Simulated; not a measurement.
**Geometry relaxation, with input and output: RbAcSe2**

RbAcSe2 (R-3m, 4 atoms in the cell), computed with DFT LDA, scalar-relativistic, plane waves, PAW, no spin polarisation.

The structure was built on a prototype by a generator; it need not be a known phase.

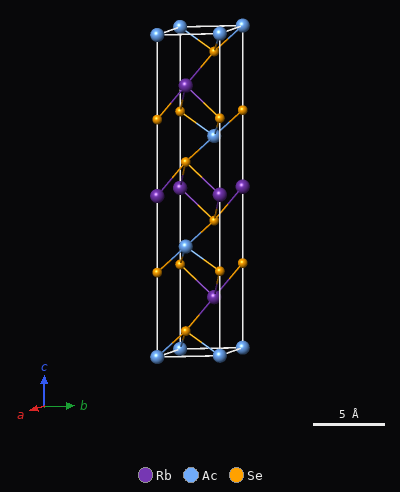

The structure as given in the input (ball-and-stick view of the cell 3 times as large as that of the calculation, set on its symmetry axes, seen slightly off an axis).

Input
```yaml
crystal:
  lattice:
    - [2.2545719941, 1.3016777477, 7.7184319227]
    - [-2.2545719941, 1.3016777477, 7.7184319227]
    - [0.0, -2.6033554954, 7.7184319227]
  atoms:
    - { symbol: Rb, position: [0.5, 0.5, 0.5] }
    - { symbol: Ac, position: [0.0, 0.0, 0.0] }
    - { symbol: Se, position: [0.2625051008, 0.2625051008, 0.2625051008] }
    - { symbol: Se, position: [0.7374948992, 0.7374948992, 0.7374948992] }
basis:
  ecutwfc: 600
  ecutrho_ratio: 5
kpoints:
  mp_grid: { grid: [6, 6, 6] }
hamiltonian:
  xc: lda
scf:
  occupations: { method: gaussian, width: 0.05 }
output:
  forces: true
  stress: true
  eigenvalues: true
relax:
  f_tol: 0.01
  max_steps: 40
  cell: { stress_tol: 0.1, fix: [volume] }
```

Command:
```bash
dft run input.yaml --threads 4 --pin off --max-ram 4096MiB --backend cpu --events-out ev --progress --plain --runs-dir out
```

What the program printed
```
basis.fft_grid_basis auto: the FFT boxes are laid along the combinations [[1, 0, -1], [0, 1, -1], [0, 0, 1]] of the cell's own vectors, 4.509, 4.509 and 8.146 Å long. The dense box has 45×45×75 points. Along the cell's own vectors, as sized, it would have 75×75×75, 2.78 times as many. Of the 12 symmetry operations that the crystal satisfies within crystal.symmetry.tolerance (time reversal apart; of a slab, those that keep its plane) the dense box along the cell's own vectors carries 12, and the one as laid loses 8 of those. basis.fft_grid_basis: typed keeps the cell's own vectors: state it where this run's energies or levels are differenced outside the engine with another run's, or held beside a run that keeps those vectors.
Engine: dft, aarch64-unknown-linux-gnu
Pseudopotentials: kind: paw
Pseudopotential: Rb, paw, valence charge 9, recommended cutoff 420 eV (normal), Rb.paw
Pseudopotential: Ac, paw, valence charge 21, recommended cutoff 590 eV (normal), Ac.paw
Pseudopotential: Se, paw, valence charge 16, recommended cutoff 420 eV (normal), Se.paw
Functional definition: SPW92
  exchange = slater_x
  correlation = pw_c
Crystal: 4 atoms, lattice volume = 135.909 Å³
Basis set: ecut = 600 eV, 4519 PW (Γ), FFT grids on a1−a3, a2−a3, a3
Bands: 38, of which v1, the nominal top of the filled ones, is band 31 counted from 1 (30 counted from 0)
Symmetry: 12 space group operations
Space group: R-3m (ITA 166), of the structure as read, at distance tolerance 5.1e-5 Å
k-points: 32 of 216
Non-local potential: Rb, projectors of the file, l = 0: 3, l = 1: 2, l = 2: 2
Non-local potential: Ac, projectors of the file, l = 0: 3, l = 1: 3, l = 2: 3, l = 3: 3
Non-local potential: Se, projectors of the file, l = 0: 2, l = 1: 2, l = 2: 3, l = 3: 1
PAW form: soft (Blöchl's): semilocal exchange-correlation on the pseudo side does not see the compensation charge
PAW frozen core: Rb, regenerated for the run's functional, and the local potential with it (the file was generated under x = pbe(κ = 0.804, μ = 0.2195149727645171), c = pbe(β = 0.06672455060314922))
PAW frozen core: Ac, regenerated for the run's functional, and the local potential with it (the file was generated under x = pbe(κ = 0.804, μ = 0.2195149727645171), c = pbe(β = 0.06672455060314922))
PAW frozen core: Se, regenerated for the run's functional, and the local potential with it (the file was generated under x = pbe(κ = 0.804, μ = 0.2195149727645171), c = pbe(β = 0.06672455060314922))
PAW one-centre angular grid: Rb, 110 points (default); XC on 64 Gauss nodes
PAW one-centre angular grid: Ac, 590 points (default); XC on 64 Gauss nodes
PAW one-centre angular grid: Se, 590 points (default); XC on 64 Gauss nodes
Initial density: superposition of atomic densities (chi_scale 0.1, normalization cell, long waves kept (reshape's long-wave potential 0.01 eV rms))
Initial wavefunctions: pseudopotential atomic-orbital guess
Functional: x = slater, c = lda
SCF iter   1: F=—  HF=-29623.984499 eV  |F-HF|=—  |Δ(HF+E_count)|=         —  Δρ=5.95e-2  dr2=1.03e1  ethr=3.10e-3  ⟨swp⟩=15.5  Hψ=7614  notcnv=0  defer=1
preconditioner: auto → Resta (q_TF=auto, 2.394 Å⁻¹)  ε∞=3.4  [insulator: Δε(μ)=1.416 eV  Ē_g=10.867 eV  σ=0.050 eV  W_gap=1.00  n_scr=28 (ndim 8)  ℏωp=16.9 eV  f_vac=0.019  D(μ)=0.00/eV (n_scr^D=0)  ε∞_Penn≈3.4]
SCF iter   2: F=—  HF=-29621.055925 eV  |F-HF|=—  |Δ(HF+E_count)|=    2.93e0  Δρ=2.13e-2  dr2=6.78e-1  ethr=3.10e-3  ⟨swp⟩=5.0  Hψ=3167  notcnv=0  defer=72
SCF iter   3: F=—  HF=-29620.725324 eV  |F-HF|=—  |Δ(HF+E_count)|=   3.31e-1  Δρ=1.06e-2  dr2=1.49e-1  ethr=1.09e-3  ⟨swp⟩=4.3  Hψ=2312  notcnv=0  defer=71
SCF iter   4: F=—  HF=-29620.662930 eV  |F-HF|=—  |Δ(HF+E_count)|=   6.24e-2  Δρ=2.32e-3  dr2=1.02e-2  ethr=2.40e-4  ⟨swp⟩=3.8  Hψ=1983  notcnv=0  defer=70
SCF iter   5: F=—  HF=-29620.661415 eV  |F-HF|=—  |Δ(HF+E_count)|=   1.52e-3  Δρ=7.19e-4  dr2=9.52e-4  ethr=1.64e-5  ⟨swp⟩=2.2  Hψ=2163  notcnv=0  defer=69
SCF iter   6: F=—  HF=-29620.661470 eV  |F-HF|=—  |Δ(HF+E_count)|=   5.47e-5  Δρ=2.35e-4  dr2=1.03e-4  ethr=1.54e-6  ⟨swp⟩=2.0  Hψ=1977  notcnv=0  defer=69
SCF iter   7: F=—  HF=-29620.661514 eV  |F-HF|=—  |Δ(HF+E_count)|=   4.45e-5  Δρ=3.64e-5  dr2=2.36e-6  ethr=1.67e-7  ⟨swp⟩=2.0  Hψ=1442  notcnv=0  defer=69
SCF iter   8: F=—  HF=-29620.661648 eV  |F-HF|=—  |Δ(HF+E_count)|=   1.34e-4  Δρ=9.64e-6  dr2=2.33e-7  ethr=3.80e-9  ⟨swp⟩=2.0  Hψ=2029  notcnv=0  defer=69
SCF iter   9: F=-29620.661648 eV  HF=-29620.661648 eV  |F-HF|=6.44e-9  |Δ(HF+E_count)|=   1.11e-7  Δρ=2.08e-6  dr2=5.95e-9  ethr=1.61e-10  ⟨swp⟩=17.2  Hψ=6886  notcnv=0
SCF 1 converged in 9 iterations: F = -29620.661648 eV  dr2 = 5.95e-9
  greatest PAW one-centre occupation: 1.000 electrons in one spin orbital (limit 2), on the Se atom at site 3 (counted from 0), in its partial waves of l = 2
relax step   1: F+E_penalty+E_count = -29620.66164812 eV  Δ(F+E_penalty+E_count) = +0.000e0 eV  max|allowed force component| = 6.775e-3 eV/Å  Δτ_max = 0.0000 Å  P = -0.024 GPa  Ω = 135.909 Å³  fix = [volume]  reactions: volume -0.024 GPa  (9 SCF iters, dr2 threshold 1.00e-7 eV, accepted)
Initial density: handed on by an earlier stage of this run
Initial wavefunctions: pseudopotential atomic-orbital guess (no wavefunctions were taken with the density)
iter 1 solved again at ethr=4.98e-8 eV; its pass at ethr=3.10e-3 eV (dr2=3.09e-5 eV) is discarded
SCF iter   1: F=—  HF=-29620.661508 eV  |F-HF|=—  |Δ(HF+E_count)|=         —  Δρ=2.05e-6  dr2=6.27e-9  ethr=4.98e-8  ⟨swp⟩=4.8  Hψ=10877  notcnv=0
preconditioner: auto → Resta (q_TF=auto, 2.394 Å⁻¹)  ε∞=3.0  [insulator: Δε(μ)=2.263 eV  Ē_g=11.793 eV  σ=0.050 eV  W_gap=1.00  n_scr=28 (ndim 8)  ℏωp=16.9 eV  f_vac=0.084  D(μ)=0.00/eV (n_scr^D=0)  ε∞_Penn≈3.0]
SCF iter   2: F=—  HF=-29620.661648 eV  |F-HF|=—  |Δ(HF+E_count)|=   1.40e-4  Δρ=1.18e-6  dr2=2.81e-9  ethr=1.01e-11  ⟨swp⟩=3.9  Hψ=3301  notcnv=0
SCF iter   3: F=—  HF=-29620.661648 eV  |F-HF|=—  |Δ(HF+E_count)|=  3.97e-10  Δρ=5.96e-7  dr2=9.61e-10  ethr=4.52e-12  ⟨swp⟩=2.0  Hψ=2048  notcnv=0
SCF iter   4: F=—  HF=-29620.661648 eV  |F-HF|=—  |Δ(HF+E_count)|=  2.04e-10  Δρ=2.81e-7  dr2=1.90e-10  ethr=1.55e-12  ⟨swp⟩=2.0  Hψ=2048  notcnv=0
SCF iter   5: F=-29620.661648 eV  HF=-29620.661648 eV  |F-HF|=3.64e-12  |Δ(HF+E_count)|=  7.64e-11  Δρ=6.57e-8  dr2=7.73e-12  ethr=1.00e-12  ⟨swp⟩=7.1  Hψ=4657  notcnv=0
SCF 2 converged in 5 iterations: F = -29620.661648 eV  dr2 = 7.73e-12
relax step   2: F+E_penalty+E_count = -29620.66164813 eV  Δ(F+E_penalty+E_count) = -4.085e-9 eV  max|allowed force component| = 6.764e-3 eV/Å  Δτ_max = 0.0000 Å  P = -0.024 GPa  Ω = 135.909 Å³  fix = [volume]  reactions: volume -0.024 GPa  stress off target by 2.85e-2 GPa on what of the cell is left free  SCF on the basis re-selected at this cell (its energy is not comparable with the rows above)  (5 SCF iters)
```

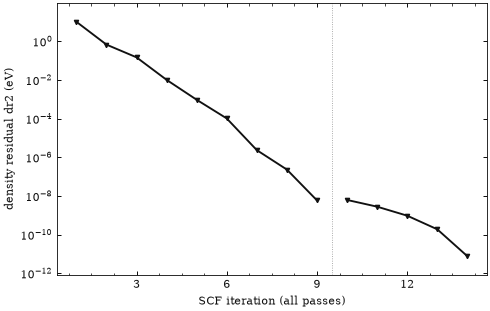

Convergence of the self-consistent field: density residual dr2 against the SCF iteration. The dotted lines part the SCF passes of the relaxation: geometry steps, rejected trials and re-solves on a re-selected basis. The passes take 9 and 5 iterations.

```
basis re-selected at this cell: Δ(F+E_penalty+E_count) = -4.085e-9 eV, ΔP = -0.000 GPa vs the last step (what re-selecting the basis moved, of the pressure what is left beyond the Pulay correction that the steps carried, after the strain that the cell walked since its last selection, with what the two solves' SCF thresholds leave and, on support functions, any second-order correction that the steps lacked; it is no measure of the basis error at this ecutwfc). This SCF's stress stands 2.85e-2 GPa from its target on what of the cell is left free (relax.cell.stress_tol is 1.00e-1 GPa) and its largest allowed force component is 6.76e-3 eV/Å (relax.f_tol is 1.00e-2 eV/Å): within both
SCF converged after 5 iterations
Free energy (F): -29620.661648 eV
Harris-Foulkes:  -29620.661648 eV  (|F-HF|=3.64e-12)
Internal energy: -29620.661648 eV  (E = F + TS)
E sigma→0 (E₀):  -29620.661648 eV
Fermi energy:    7.931420 eV
--- Per-component energies (eV) ---
  E_band       = -1527.707403
  E_kinetic    = 833.410749
  E_local      = -10151.524779  (includes V_loc(G=0)·N_el)
  E_nonlocal   = -363.786408
  E_hartree    = 4383.674784
  E_xc         = -952.650048
  E_vxc        = -562.578908  (∫ρ·V_xc dr)
  E_paw        = -17473.812436  (= ΣΔE_a)
  E_vpaw       = -50.578097  (= ΣTr[D̂ρ^β])
  E_aug_tail   = 0.000586  (compensation charges beyond the density's cutoff)
  E_ewald      = -5901.039677
  E_core_change = 5.065581  (= ΣΔE_core)
  E_smearing   = -0.000000  (= −TS)
  E_closure    = 0.000000  (closes the sum)
  Σ components = -29620.661648   (vs F -29620.661648, Δ=0.00e0)
--- Forces (eV/Å), atoms counted from 1 ---
  atom   1  Rb     0.00000000     0.00000000     0.00000000
  atom   2  Ac    -0.00000000     0.00000000    -0.00000000
  atom   3  Se     0.00000000    -0.00000000     0.00676374
  atom   4  Se     0.00000000     0.00000000    -0.00676374
  max |Σ_I F_I| component: 1.73e-18 eV/Å
--- Stress (GPa, compression-positive) ---
       -0.038343       0.000000       0.000000
        0.000000      -0.038343       0.000000
        0.000000       0.000000       0.004336
  P = ⅓ Tr σ = -0.0241 GPa (-0.241 kbar)
--- Band table (eV; the first three rows and the last of 32) ---
  k-point 0: bands = ["-65.8745", "-65.8671", "-65.8671", "-65.8514", "-65.8514", "-38.7928", "-38.7928", "-38.7928", "-38.7928", "-38.7893", "-38.7893", "-38.7875", "-38.7875", "-38.7874", "-38.7874", "-26.8813", "-18.6005", "-7.0945", "-6.4567", "-6.4567", "-4.3143", "-3.6430", "-2.6624", "-2.6624", "-2.3536", "4.4667", "5.4598", "5.4598", "6.6497", "6.8001", "6.8001", "9.7298", "10.4531", "10.4531", "10.7394", "11.6799", "12.4617", "12.4617"]
  k-point 1: bands = ["-65.8745", "-65.8671", "-65.8671", "-65.8514", "-65.8514", "-38.7929", "-38.7928", "-38.7928", "-38.7928", "-38.7893", "-38.7893", "-38.7875", "-38.7875", "-38.7874", "-38.7874", "-26.8773", "-18.5968", "-7.0128", "-6.7131", "-6.4859", "-4.0663", "-3.7067", "-2.6800", "-2.6790", "-2.4550", "4.7520", "5.4778", "5.5727", "6.0478", "6.6506", "6.6783", "10.0485", "10.6542", "10.8659", "11.0361", "11.6773", "12.3169", "12.4853"]
  k-point 2: bands = ["-65.8745", "-65.8671", "-65.8671", "-65.8514", "-65.8514", "-38.7929", "-38.7928", "-38.7928", "-38.7928", "-38.7893", "-38.7893", "-38.7875", "-38.7874", "-38.7874", "-38.7874", "-26.8695", "-18.5893", "-7.1348", "-6.7898", "-6.5432", "-4.0914", "-3.5178", "-2.7119", "-2.7006", "-2.5934", "4.8617", "5.3395", "5.7194", "5.9611", "6.4965", "6.5122", "9.7326", "11.2253", "11.3816", "11.6762", "12.0505", "12.5123", "12.9391"]
  k-point 31: bands = ["-65.8745", "-65.8671", "-65.8671", "-65.8514", "-65.8514", "-38.7928", "-38.7928", "-38.7928", "-38.7928", "-38.7893", "-38.7893", "-38.7875", "-38.7875", "-38.7874", "-38.7874", "-26.8813", "-18.6006", "-7.0824", "-6.4567", "-6.4567", "-4.4881", "-3.3429", "-2.6626", "-2.6626", "-2.5037", "4.9307", "5.5402", "5.5402", "5.7882", "6.6443", "6.6443", "10.3294", "10.5912", "10.5912", "10.9974", "11.8444", "12.2731", "12.6964"]
--- Relaxed structure (1 steps of the walk, 1 accepted, 1 SCFs on fresh bases) ---
  F+E_penalty+E_count = -29620.66164813 eV   max|allowed force component| = 6.764e-3 eV/Å   (the final SCF, on the basis selected at the relaxed cell)
  cell:  # Å, volume = 135.9089 Å³
    - [2.2545719940991114, 1.3016777477005133, 7.7184319227]
    - [-2.2545719940991114, 1.3016777477005133, 7.7184319227]
    - [0.0, -2.6033554954010265, 7.7184319227]
  atoms:
    - { symbol: Rb, position: [0.5, 0.5, 0.5] }
    - { symbol: Ac, position: [0.0, 0.0, 0.0] }
    - { symbol: Se, position: [0.2625051008, 0.2625051008, 0.2625051008] }
    - { symbol: Se, position: [0.7374948991999999, 0.7374948991999999, 0.7374948991999999] }
```

Trajectory as extended XYZ (Å, eV, eV/Å), 2 frames, from step=1 to step=2
```
4
Lattice="2.2546 1.3017 7.7184 -2.2546 1.3017 7.7184 0.0000 -2.6034 7.7184" Properties=species:S:1:pos:R:3:forces:R:3 step=1 energy=-29620.66165 pressure_GPa=-0.02
Rb    0.0000    0.0000   11.5776    0.0000   0.0000   0.0000
Ac    0.0000    0.0000    0.0000    0.0000   0.0000   0.0000
Se    0.0000    0.0000    6.0784    0.0000   0.0000   0.0068
Se    0.0000    0.0000   17.0769    0.0000   0.0000  -0.0068
4
Lattice="2.2546 1.3017 7.7184 -2.2546 1.3017 7.7184 0.0000 -2.6034 7.7184" Properties=species:S:1:pos:R:3:forces:R:3 step=2 energy=-29620.66165 pressure_GPa=-0.02
Rb    0.0000    0.0000   11.5776    0.0000   0.0000   0.0000
Ac    0.0000    0.0000    0.0000    0.0000   0.0000   0.0000
Se    0.0000    0.0000    6.0784    0.0000   0.0000   0.0068
Se    0.0000    0.0000   17.0769    0.0000   0.0000  -0.0068
```

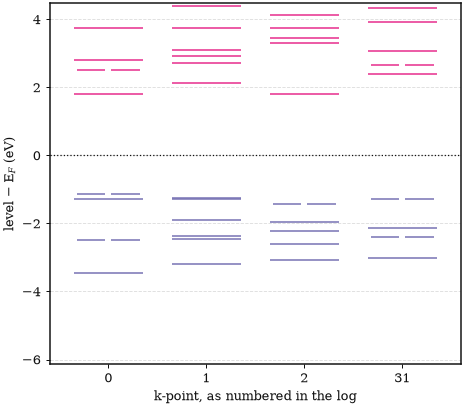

Kohn–Sham levels near the Fermi level (dotted) at the few k-points that the log prints; levels within 0.02 eV of each other stand side by side. Among these points the highest filled and lowest empty levels are 2.93 eV apart; the gap on the full mesh, 2.26 eV, has an edge at a point that isn't printed.

Summary

| quantity | value |
| --- | --- |
| outcome | converged |
| space group (tolerance 0.01 Å) | R-3m (166) |
| electrons treated | 62 |
| free energy | −29620.6616 eV |
| Fermi energy | 7.931 eV |
| gap on the k-point mesh | 2.26 eV |
| pressure | −0.02 GPa |
| final volume | 135.91 Å³ |
| largest force (length of the vector) at the end | 0.007 eV/Å |
| final cell | a = 8.146 Å, b = 8.146 Å, c = 8.146 Å, α = 32.14°, β = 32.14°, γ = 32.14° |
| hardware | 4 threads of Arm Neoverse N1, 90 GiB of memory available, shared host |
| wall time | 24 s (CPU time 90 s) |
| peak memory | 0.87 GiB |

Spin–orbit coupling is left out, which matters for Ac.
